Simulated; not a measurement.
# How fast states decay through CsNa2MoO3F3, part 2 of 3

Wanted: the relaxed cell of CsNa2MoO3F3, its band edges and its decay constants. It is built by putting Cs for part of the Na in the Na3MoO3F3 structure of space group R3, with the volume rescaled by atomic radii. The parent structure comes from the Materials Project.

PBEsol DFT, plane waves, PAW files (the session's first sound run).

So far. Step 2 (Cell and atoms at rest): The largest force component on a free atom ends at 0.0098 eV/Å.

The structure was built from a prototype and need not be the compound's stable phase.

**3. Band edges**

The energy window and the wavevectors of the next steps follow from the band edges, so these are searched first, off the mesh as well.

Contents of input.yaml:

```yaml
crystal:
  lattice:
    - [2.9725087948, 1.7161787528, 5.1806157951]
    - [-2.9725087948, 1.7161787528, 5.1806157951]
    - [0.0, -3.4323575057, 5.1806157951]
  atoms:
    - { symbol: Cs, position: [0.7443723134, 0.7443723134, 0.7443723134] }
    - { symbol: Na, position: [0.4908849601, 0.4908849601, 0.4908849601] }
    - { symbol: Na, position: [0.2811741683, 0.2811741683, 0.2811741683] }
    - { symbol: Mo, position: [0.9977974314, 0.9977974314, 0.9977974314] }
    - { symbol: O, position: [0.7399593891, 0.1885764627, 0.2137786603] }
    - { symbol: O, position: [0.2137786603, 0.7399593891, 0.1885764627] }
    - { symbol: O, position: [0.1885764627, 0.2137786603, 0.7399593891] }
    - { symbol: F, position: [0.2013263713, 0.7978922926, 0.7184386008] }
    - { symbol: F, position: [0.7978922926, 0.7184386008, 0.2013263713] }
    - { symbol: F, position: [0.7184386008, 0.2013263713, 0.7978922926] }
kpoints:
  mp_grid: { grid: [6, 6, 6] }
  band_path: { path: [VBM, CBM], npoints: 30 }
scf:
  occupations: { method: fixed }
hamiltonian:
  xc: pbesol
output:
  eigenvalues: true
  write_potential: true
  write_density: true
  volumetric_format: npy
  elf: true
```

Command:

```bash
> dft run input.yaml --threads 2 --pin off --max-ram 4096MiB --backend cpu --events-out ev --progress --plain --runs-dir out
```

Numbers of over 12 decimals in the logs are rounded to 6 here.

Log:

```text
[...]
Crystal: 10 atoms, lattice volume = 158.569 Å³
Basis set: ecut = 420 eV, 3083 PW (Γ)
Bands: 50, of which v1, the nominal top of the filled ones, is band 40 counted from 1 (39 counted from 0)
Symmetry: 3 space group operations
[...]
k-points: 40 of 216 (time reversal used)
[...]
SCF iter   1: F=—  HF=-17527.122467 eV  |F-HF|=—  |Δ(HF+E_count)|=         —  Δρ=1.36e-2  dr2=2.45e-1  ethr=1.77e-3  ⟨swp⟩=5.0  Hψ=6757  notcnv=0  defer=299
[...]
SCF iter   8: F=-17527.069732 eV  HF=-17527.069732 eV  |F-HF|=1.78e-8  |Δ(HF+E_count)|=   2.13e-8  Δρ=3.69e-6  dr2=1.98e-8  ethr=1.25e-10  ⟨swp⟩=10.3  Hψ=6945  notcnv=0
SCF 1 converged in 8 iterations: F = -17527.069732 eV  dr2 = 1.98e-8
[...]
NSCF: frozen V_eff on 40 k-points
[...]
SCF converged after 8 iterations
Free energy (F): -17527.069732 eV
[...]
Internal energy: -17527.069732 eV  (E = F + TS)
E sigma→0 (E₀):  -17527.069732 eV
Fermi energy:    3.422307 eV
[...]
--- Band table (eV; the first three rows and the last of 40) ---
  k-point 0: bands = [... 36 lower, 2.2901, 3.3459, 3.3459, 3.4223, 7.3563, 7.6981, 7.6981, 9.0050, ... 6 higher]
  k-point 1: bands = [... 36 lower, 2.3180, 3.2833, 3.2927, 3.3888, 7.3935, 7.6654, 7.7479, 9.2742, ... 6 higher]
  k-point 2: bands = [... 36 lower, 2.3999, 3.1528, 3.1973, 3.3249, 7.4412, 7.6326, 7.8426, 9.9321, ... 6 higher]
  k-point 39: bands = [... 36 lower, 2.1928, 3.3307, 3.3307, 3.3879, 7.1642, 7.7459, 7.7459, 10.5463, ... 6 higher]
```

Wall time 21 s (2 threads of Intel Xeon 6975P-C (Granite Rapids), shared host); peak memory 0.66 GiB.

This step gave:

```
free energy         : -17527.0697 eV
Fermi energy        : 3.422 eV
gap on the k-mesh   : 3.742 eV
gap on path         : 3.742 eV, by band count; negative where bands overlap
direct gap on path  : 3.776 eV
edge places on path : 0, 0.6064 1/A along the path
```

Electronic bands along the path, in eV, zero at the Fermi level (highest filled level under fixed occupations); v1 is the highest filled band, c1 the lowest empty one:

```
point     v4     v3     v2     v1    c1    c2    c3    c4
  VBM  -1.13  -0.08  -0.08   0.00  3.93  4.28  4.28  5.58
  CBM  -1.23  -0.09  -0.09  -0.03  3.74  4.32  4.32  7.12
```

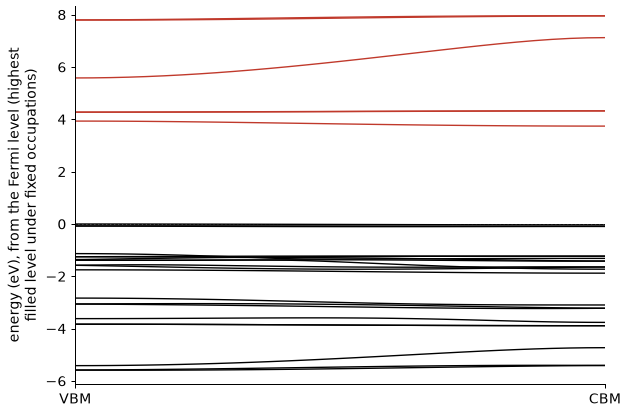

Electronic bands along the path; lines of filled and empty bands in two colours.

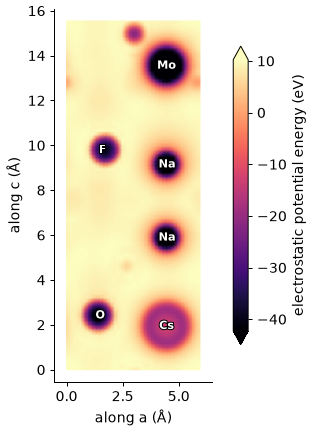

Electrostatic potential energy in the ac plane of the conventional cell at fractional y = 0.000, with atoms of Cs and Na and Mo and O and F within 0.2 Å of it. With pseudopotentials it is smooth inside the atoms' cores, unlike the true potential. The map starts off the cell's origin, so that atoms lie inside it.

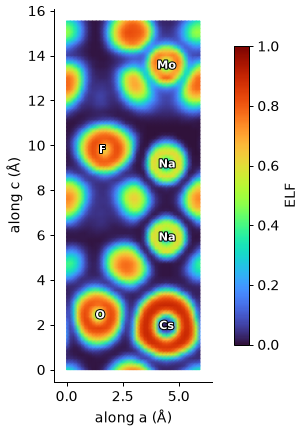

ELF in the ac plane of the conventional cell at fractional y = 0.000, with atoms of Cs and Na and Mo and O and F within 0.2 Å of it. It is the smooth field of the valence electrons, not physical close to the nuclei. The map starts off the cell's origin, so that atoms lie inside it.

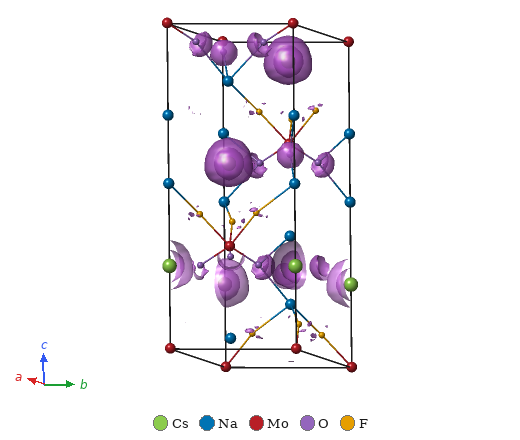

Surface of ELF = 0.82. Bonds to atoms that aren't drawn are left out.

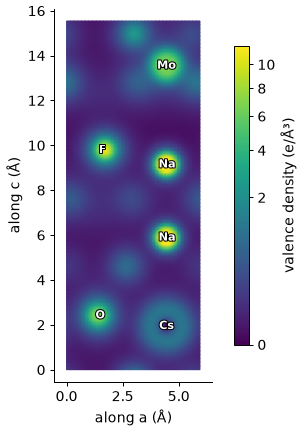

Valence density in the ac plane of the conventional cell at fractional y = 0.000, with atoms of Cs and Na and Mo and O and F within 0.2 Å of it. It is the smooth field of the valence electrons, not physical close to the nuclei. The map starts off the cell's origin, so that atoms lie inside it. The colour scale is stretched toward low values.

The searched edges give 3.74 eV, as on the mesh.

**4. Decaying states in the gap, plane (001)**

This step: PBEsol DFT, plane waves, PAW files; complex bands by layer matching along the plane's normal.

The same crystal is laid in a cell whose first two vectors span the (001) plane (indices of the standard conventional cell, whose axes can be ordered otherwise than in the bulk input). At fixed energy and wavevector in the plane the solver finds all kz, real and complex. A few wavevectors are listed, (0, 0) and (0.5, 0) in units of the plane's reciprocal vectors; the slowest state needn't be among them.

Contents of input.yaml:

```yaml
crystal:
  lattice:
    - [5.94501759, 0.0, 0.0]
    - [2.972508795, 5.148536259, 0.0]
    - [2.972508795, -1.716178753, 5.180615795]
  atoms:
    - { symbol: Cs, position: [0.4887446268, 0.2556276866, 0.7668830598] }
    - { symbol: Na, position: [0.9817699202, 0.5091150399, 0.5273451197] }
    - { symbol: Na, position: [0.5623483366, 0.7188258317, 0.1564774951] }
    - { symbol: Mo, position: [0.9955948628, 0.0022025686, 0.0066077058] }
    - { symbol: O, position: [0.9285358518, 0.8114235373, 0.8576854879] }
    - { symbol: O, position: [0.9537380494, 0.2600406109, 0.8576854879] }
    - { symbol: O, position: [0.402355123, 0.7862213397, 0.8576854879] }
    - { symbol: F, position: [0.9992186639, 0.2021077074, 0.2823427353] }
    - { symbol: F, position: [0.5163308934, 0.2815613992, 0.2823427353] }
    - { symbol: F, position: [0.9197649721, 0.7986736287, 0.2823427353] }
kpoints:
  mp_grid: { grid: [6, 6, 6] }
scf:
  occupations: { method: fixed }
hamiltonian:
  xc: pbesol
output:
  eigenvalues: true
  transmission:
    leads: [[0, 0]]
    kpoints: [[0.0, 0.0], [0.5, 0.0]]
    e_range: [-1.0, 4.74]
    de: 0.14
```

Log:

```text
[...]
Crystal: 10 atoms, lattice volume = 158.569 Å³
Basis set: ecut = 420 eV, 3083 PW (Γ)
Bands: 50, of which v1, the nominal top of the filled ones, is band 40 counted from 1 (39 counted from 0)
Symmetry: 3 space group operations
[...]
k-points: 40 of 216 (time reversal used)
[...]
SCF iter   1: F=—  HF=-17527.122421 eV  |F-HF|=—  |Δ(HF+E_count)|=         —  Δρ=1.36e-2  dr2=2.45e-1  ethr=1.77e-3  ⟨swp⟩=5.0  Hψ=6754  notcnv=0  defer=301
[...]
SCF iter   8: F=-17527.069732 eV  HF=-17527.069732 eV  |F-HF|=1.76e-8  |Δ(HF+E_count)|=   2.28e-8  Δρ=3.67e-6  dr2=1.95e-8  ethr=1.25e-10  ⟨swp⟩=10.2  Hψ=6925  notcnv=0
SCF 1 converged in 8 iterations: F = -17527.069732 eV  dr2 = 1.95e-8
[...]
transmission: 8 of 16 steps passed
transmission: 16 of 16 steps passed
SCF converged after 8 iterations
Free energy (F): -17527.069732 eV
[...]
Internal energy: -17527.069732 eV  (E = F + TS)
E sigma→0 (E₀):  -17527.069732 eV
Fermi energy:    3.422303 eV
[...]
--- Band table (eV; the first three rows and the last of 40) ---
  k-point 0: bands = [... 36 lower, 2.2901, 3.3459, 3.3459, 3.4223, 7.3563, 7.6981, 7.6981, 9.0050, ... 6 higher]
  k-point 1: bands = [... 36 lower, 2.1921, 3.3275, 3.3498, 3.4137, 7.2981, 7.7068, 7.7137, 9.3100, ... 6 higher]
  k-point 2: bands = [... 36 lower, 2.1952, 3.3212, 3.3414, 3.3965, 7.2043, 7.7307, 7.7375, 10.0174, ... 6 higher]
  k-point 39: bands = [... 36 lower, 2.4547, 3.0404, 3.1405, 3.2728, 7.5517, 7.7110, 7.7598, 10.4128, ... 6 higher]
--- Transmission ---
  basis      : 265 plane waves across, 8 finite elements along
  points     : 2, as listed
  energies   : 42 from -1.000000 to 4.740000 eV about the Fermi level, 0.140000 eV apart; the leads are filled to 1.870955 eV, and channels, transmission and decay are at 1.940000 eV
  crystal 0  : Na2Cs1O3Mo1F3, at the sites [0, 0], period 5.1806 Å: whole cells are its period
    offset         : up to 0.0000 Å between an atom of the period and one for which it stands
    channels       : 0.000000e0 a spin
    conductance    : none, the energies end too early or step too widely for 300 K: set another output.transmission.e_range or a lower de, or, where they end at an eighth of basis.ecutwfc, a higher one
    slowest decay  : 0.4951 /Å at (0.0000, 0.0000)
```

Run time: 40 s. Hardware: 2 threads; peak memory 0.9 GiB; 62 s of CPU time.

This step gave:

```
level to which the leads are filled                       : 1.871 eV from the Fermi level
decay constant at the filling level, zone centre          : 0.4951 Å⁻¹
decay constant at the filling level, slowest listed point : 0.4951 Å⁻¹
```

K parallel (0, 0); values up to 1.5 1/Å, a degenerate pair printed once or twice; energies at which all values exceed this have no row. The Im kz of the slowest decaying states by energy, zero at the highest filled level on the SCF mesh:

```
energy (eV)  decay 1 (Å⁻¹)  decay 2 (Å⁻¹)  decay 3 (Å⁻¹)  decay 4 (Å⁻¹)
      -1.00          0.171          0.348          0.363          0.585
      -0.02          0.344          0.405          0.564          0.838
       0.96          0.470          0.694          0.928          0.953
       1.94          0.495          0.756          0.820           1.00
       3.06          0.491          0.659          0.739          0.777
       4.04          0.215          0.537          0.566          0.703
```

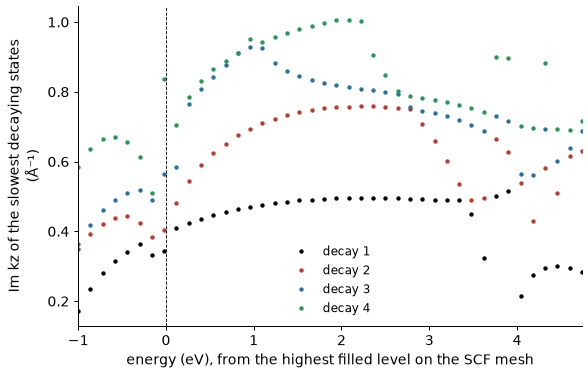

Im kz of the slowest decaying states, plotted against energy.

K parallel (0.5, 0); values up to 1.5 1/Å, a degenerate pair printed once or twice; energies at which all values exceed this have no row. The Im kz of the slowest decaying states by energy, zero at the highest filled level on the SCF mesh:

```
energy (eV)  decay 1 (Å⁻¹)  decay 2 (Å⁻¹)  decay 3 (Å⁻¹)  decay 4 (Å⁻¹)
      -1.00          0.155          0.310          0.375          0.443
      -0.02          0.399          0.410          0.521          0.581
       0.96          0.564          0.707          0.812          0.862
       1.94          0.609          0.763          0.889          0.891
       3.06          0.610          0.778          0.804          0.823
       4.04          0.128          0.287          0.521          0.665
```

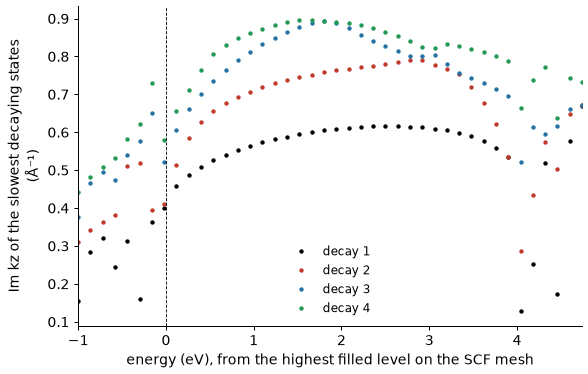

Im kz of the slowest decaying states, plotted against energy.

At the listed wavevectors the last open channel is at -0.02 eV and the next at +3.76 eV on the grid. At +1.94 eV, the grid energy nearest the filling level (the middle of the gap on the SCF mesh), the slowest state at the listed wavevectors decays with κ = 0.495 Å⁻¹, its amplitude falling by e over 2.0 Å. Through 1 nm of this crystal that state's transmission falls by exp(−2 × 0.495 Å⁻¹ × 10 Å) = 5.0e-5.

**5. Decay over the two-dimensional zone**

The listed points could miss the slowest state, so one energy near mid-gap is solved on a mesh of 8×8.

Edit input.yaml of step 4 so:

```diff
@@ -24,6 +24,2 @@
   eigenvalues: true
-  transmission:
-    leads: [[0, 0]]
-    kpoints: [[0.0, 0.0], [0.5, 0.0]]
-    e_range: [-1.0, 4.74]
-    de: 0.14
+  transmission: { leads: [[0, 0]], kmesh: [8, 8], e_range: [1.87, 1.88], de: 0.05 }
```

Log:

```text
[...]
Crystal: 10 atoms, lattice volume = 158.569 Å³
Basis set: ecut = 420 eV, 3083 PW (Γ)
Bands: 50, of which v1, the nominal top of the filled ones, is band 40 counted from 1 (39 counted from 0)
Symmetry: 3 space group operations
[...]
k-points: 40 of 216 (time reversal used)
[...]
SCF iter   1: F=—  HF=-17527.122421 eV  |F-HF|=—  |Δ(HF+E_count)|=         —  Δρ=1.36e-2  dr2=2.45e-1  ethr=1.77e-3  ⟨swp⟩=5.0  Hψ=6754  notcnv=0  defer=301
[...]
SCF iter   8: F=-17527.069732 eV  HF=-17527.069732 eV  |F-HF|=1.76e-8  |Δ(HF+E_count)|=   2.28e-8  Δρ=3.67e-6  dr2=1.95e-8  ethr=1.25e-10  ⟨swp⟩=10.2  Hψ=6925  notcnv=0
SCF 1 converged in 8 iterations: F = -17527.069732 eV  dr2 = 1.95e-8
[...]
transmission: 24 of 96 steps passed
transmission: 48 of 96 steps passed
transmission: 72 of 96 steps passed
transmission: 96 of 96 steps passed
SCF converged after 8 iterations
Free energy (F): -17527.069732 eV
[...]
Internal energy: -17527.069732 eV  (E = F + TS)
E sigma→0 (E₀):  -17527.069732 eV
Fermi energy:    3.422303 eV
[...]
--- Band table (eV; the first three rows and the last of 40) ---
  k-point 0: bands = [... 36 lower, 2.2901, 3.3459, 3.3459, 3.4223, 7.3563, 7.6981, 7.6981, 9.0050, ... 6 higher]
  k-point 1: bands = [... 36 lower, 2.1921, 3.3275, 3.3498, 3.4137, 7.2981, 7.7068, 7.7137, 9.3100, ... 6 higher]
  k-point 2: bands = [... 36 lower, 2.1952, 3.3212, 3.3414, 3.3965, 7.2043, 7.7307, 7.7375, 10.0174, ... 6 higher]
  k-point 39: bands = [... 36 lower, 2.4547, 3.0404, 3.1405, 3.2728, 7.5517, 7.7110, 7.7598, 10.4128, ... 6 higher]
--- Transmission ---
  basis      : 265 plane waves across, 8 finite elements along
  points     : 12, standing for a mesh of 8 x 8
  energies   : 1 from 1.870000 to 1.870000 eV about the Fermi level; the leads are filled to 1.870955 eV, and channels, transmission and decay are at 1.870000 eV
[...]
channels       : 0.000000e0 a spin
    conductance    : none, crystal 0 has no channel at the energies, or these end too early or step too widely for 300 K: set another output.transmission.e_range or a lower de, or, where they end at an eighth of basis.ecutwfc, a higher one
    slowest decay  : 0.4944 /Å at (0.0000, 0.0000)
```

Elapsed: 21 s, on 2 threads; peak memory 1 GiB.

This step gave:

* least decay constant on the mesh: 0.4944 Å⁻¹

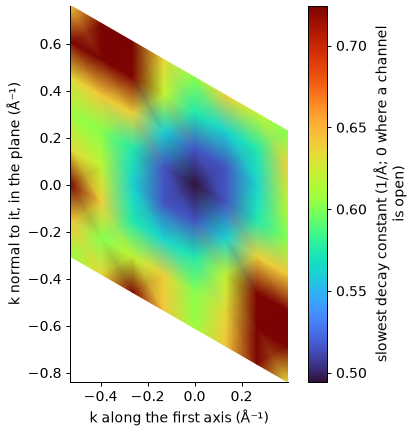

Slowest decay constant (1/Å; 0 where a channel is open) over k1 and k2. At 1.8700 eV from the Fermi level.

The least value on the mesh is 0.494 Å⁻¹ at +1.87 eV. At that energy the listed points give about 0.494 Å⁻¹ by interpolation, so the mesh holds no clearly slower state.

**6. Complex bands, plane (101)**

The same for the (101) plane, at (0, 0) and (-0.5, 0), to see how the decay depends on direction.

Contents of input.yaml:

```yaml
crystal:
  lattice:
    - [6.214487755, 0.0, 0.0]
    - [2.843616041, 5.220831538, 0.0]
    - [2.843616041, 1.836003481, 4.887348276]
  atoms:
    - { symbol: Cs, position: [0.2331169402, 0.2556276866, 0.2556276866] }
    - { symbol: Na, position: [0.4726548803, 0.5091150399, 0.5091150399] }
    - { symbol: Na, position: [0.8435225049, 0.7188258317, 0.7188258317] }
    - { symbol: Mo, position: [0.9933922942, 0.0022025686, 0.0022025686] }
    - { symbol: O, position: [0.1423145121, 0.8114235373, 0.7862213397] }
    - { symbol: O, position: [0.1423145121, 0.2600406109, 0.8114235373] }
    - { symbol: O, position: [0.1423145121, 0.7862213397, 0.2600406109] }
    - { symbol: F, position: [0.7176572647, 0.2021077074, 0.2815613992] }
    - { symbol: F, position: [0.7176572647, 0.2815613992, 0.7986736287] }
    - { symbol: F, position: [0.7176572647, 0.7986736287, 0.2021077074] }
kpoints:
  mp_grid: { grid: [6, 6, 6] }
scf:
  occupations: { method: fixed }
hamiltonian:
  xc: pbesol
output:
  eigenvalues: true
  transmission:
    leads: [[0, 0]]
    kpoints: [[0.0, 0.0], [-0.5, 0.0]]
    e_range: [-1.0, 4.74]
    de: 0.1
```

Log:

```text
[...]
Crystal: 10 atoms, lattice volume = 158.569 Å³
Basis set: ecut = 420 eV, 3083 PW (Γ)
Bands: 50, of which v1, the nominal top of the filled ones, is band 40 counted from 1 (39 counted from 0)
Symmetry: 3 space group operations
[...]
k-points: 40 of 216 (time reversal used)
[...]
SCF iter   1: F=—  HF=-17527.122456 eV  |F-HF|=—  |Δ(HF+E_count)|=         —  Δρ=1.36e-2  dr2=2.45e-1  ethr=1.77e-3  ⟨swp⟩=5.0  Hψ=6756  notcnv=0  defer=299
[...]
SCF iter   8: F=-17527.069727 eV  HF=-17527.069727 eV  |F-HF|=1.78e-8  |Δ(HF+E_count)|=   2.25e-8  Δρ=3.68e-6  dr2=1.97e-8  ethr=1.25e-10  ⟨swp⟩=10.4  Hψ=6918  notcnv=0
SCF 1 converged in 8 iterations: F = -17527.069727 eV  dr2 = 1.97e-8
[...]
transmission: 9 of 18 steps passed
transmission: 18 of 18 steps passed
SCF converged after 8 iterations
Free energy (F): -17527.069727 eV
[...]
Internal energy: -17527.069727 eV  (E = F + TS)
E sigma→0 (E₀):  -17527.069727 eV
Fermi energy:    3.422302 eV
[...]
--- Band table (eV; the first three rows and the last of 40) ---
  k-point 0: bands = [... 36 lower, 2.2901, 3.3459, 3.3459, 3.4223, 7.3563, 7.6981, 7.6981, 9.0050, ... 6 higher]
  k-point 1: bands = [... 36 lower, 2.3180, 3.2833, 3.2927, 3.3888, 7.3935, 7.6654, 7.7479, 9.2742, ... 6 higher]
  k-point 2: bands = [... 36 lower, 2.3999, 3.1528, 3.1973, 3.3249, 7.4412, 7.6326, 7.8426, 9.9321, ... 6 higher]
  k-point 39: bands = [... 36 lower, 2.1928, 3.3307, 3.3307, 3.3879, 7.1642, 7.7459, 7.7459, 10.5463, ... 6 higher]
--- Transmission ---
  basis      : 283 plane waves across, 9 finite elements along
  points     : 2, as listed
[...]
crystal 0  : Na2O3F3Mo1Cs1, at the sites [0, 0], period 4.8873 Å: whole cells are its period
[...]
channels       : 0.000000e0 a spin
[...]
slowest decay  : 0.5201 /Å at (0.0000, 0.0000)
```

Wall time 66 s (2 threads); peak memory 1 GiB; 1.7 min of CPU time.

Numbers from this step:

```
decay constant at the filling level, zone centre          : 0.5201 Å⁻¹
decay constant at the filling level, slowest listed point : 0.5201 Å⁻¹
```

K parallel (0, 0); values up to 1.5 1/Å, a degenerate pair printed once or twice; energies at which all values exceed this have no row. Im kz of the slowest decaying states against energy, zero at the highest filled level on the SCF mesh:

```
energy (eV)  decay 1 (Å⁻¹)  decay 2 (Å⁻¹)  decay 3 (Å⁻¹)  decay 4 (Å⁻¹)
      -1.00          0.257          0.416          0.442          0.536
       0.00         0.0394          0.217          0.531          0.660
       1.00          0.495          0.558          0.615          0.664
       2.00          0.520          0.612          0.695          0.701
       3.00          0.477          0.596          0.701          0.711
       4.00          0.395          0.490          0.684          0.737
```

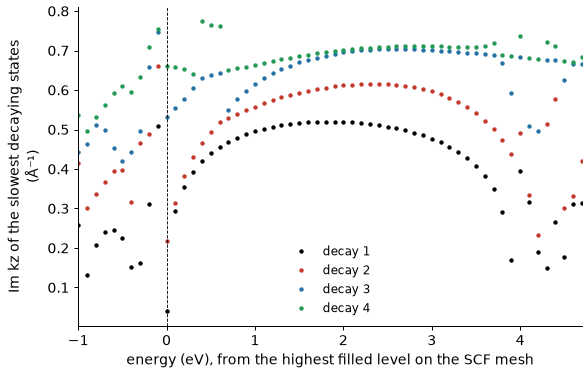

Im kz of the slowest decaying states, plotted against energy.

K parallel (-0.5, 0); values up to 1.5 1/Å, a degenerate pair printed once or twice; energies at which all values exceed this have no row. Im kz of the slowest decaying states against energy, zero at the highest filled level on the SCF mesh:

```
energy (eV)  decay 1 (Å⁻¹)  decay 2 (Å⁻¹)  decay 3 (Å⁻¹)  decay 4 (Å⁻¹)
     -1.000          0.387          0.392          0.439          0.461
     -0.500         0.0898          0.414          0.425          0.502
      0.000          0.205          0.411          0.505          0.561
      0.500          0.401          0.458          0.567          0.594
      1.000          0.497          0.534          0.602          0.612
      1.500          0.568          0.579          0.649          0.778
      2.000          0.588          0.590          0.691          0.771
      2.500          0.582          0.597          0.714          0.800
      3.000          0.502          0.571          0.629          0.678
      3.500          0.328          0.534          0.620          0.669
      4.000          0.423          0.493          0.717          0.856
      4.500          0.136          0.386          0.409          0.505
```

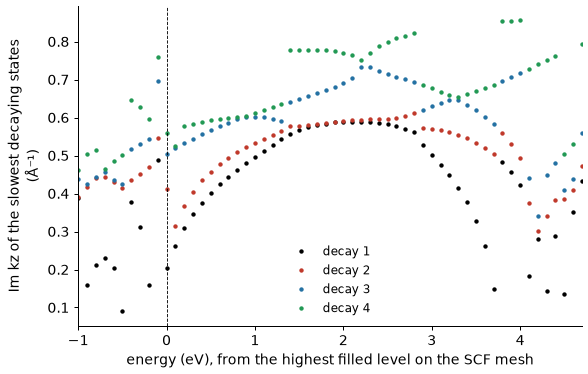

Im kz of the slowest decaying states against energy.

At the listed wavevectors the last open channel is at -0.10 eV and the next at +3.80 eV on the grid. At +1.90 eV, the grid energy nearest the filling level (the middle of the gap on the SCF mesh), the slowest state at the listed wavevectors decays with κ = 0.520 Å⁻¹, its amplitude falling by e over 1.9 Å; the first such run, plane (001), gave 0.495 Å⁻¹.

(Part 2 of 3 ends here.)

[Logs are printed without paths, hosts, clocks, repeated set-up lines and the standing remarks that a program may print on its own settings, such as how far it seeks lower states.]

[Hosts, paths, dates, database ids (printed as entryN), source tags and the programs' standing remarks are cut or masked in the printed files.]
